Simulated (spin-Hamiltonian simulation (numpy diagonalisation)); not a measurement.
# EPR spectrum of a spin-3/2 vacancy

This powder spectrum is simulated, not measured: a spin Hamiltonian for a vacancy with spin 3/2 with chosen parameters was diagonalised for many field directions at 9.8 GHz.

```
                    parameter                                                               value
              electron spin S                                                                 3/2
              g along x, y, z                                              2.0032, 2.0032, 2.0032
                   D, E (MHz)                                                         4.15, 0.355
   A(¹³C) along x, y, z (MHz)                                                    57.5, 57.5, 93.1
                     isotopes                                                 natural (1.1 % ¹³C)
           neighbouring atoms  3 × N, 29.9 MHz (isotropic) and a dipolar part of 0.610 MHz to ¹⁴N
    microwave frequency (GHz)                                                                 9.8
line width, peak to peak (mT)                                                                 0.1
```

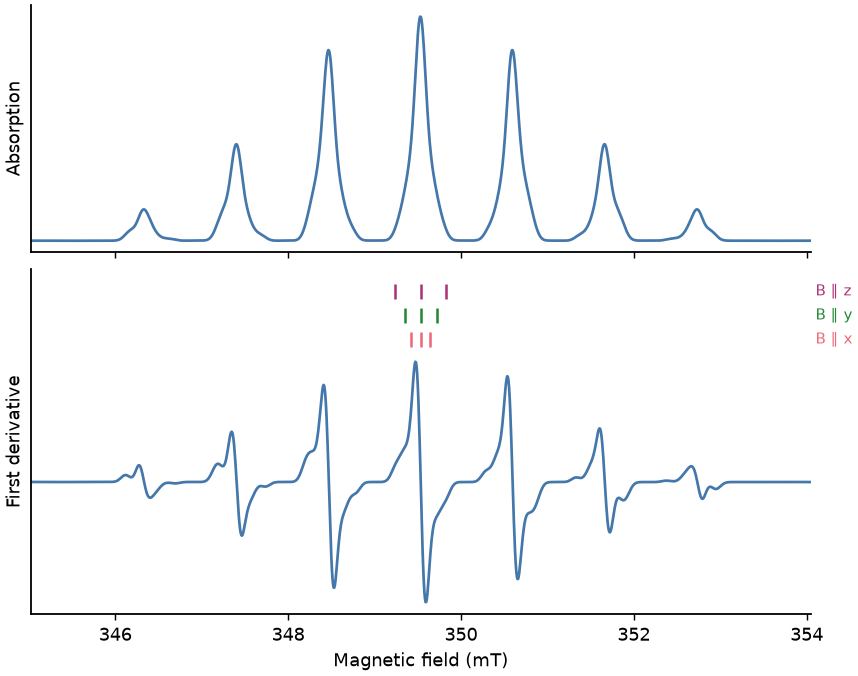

The marks above the curve show where single crystallites absorb with the field along the named axis, hyperfine splitting left out, without the splitting by neighbouring nuclei.

**How does the size of D show in the marks for a field along z?** The three marks are 0.3 mT apart. Their step is 2|D|/(g μ_B), so |D| = 4.15 MHz.
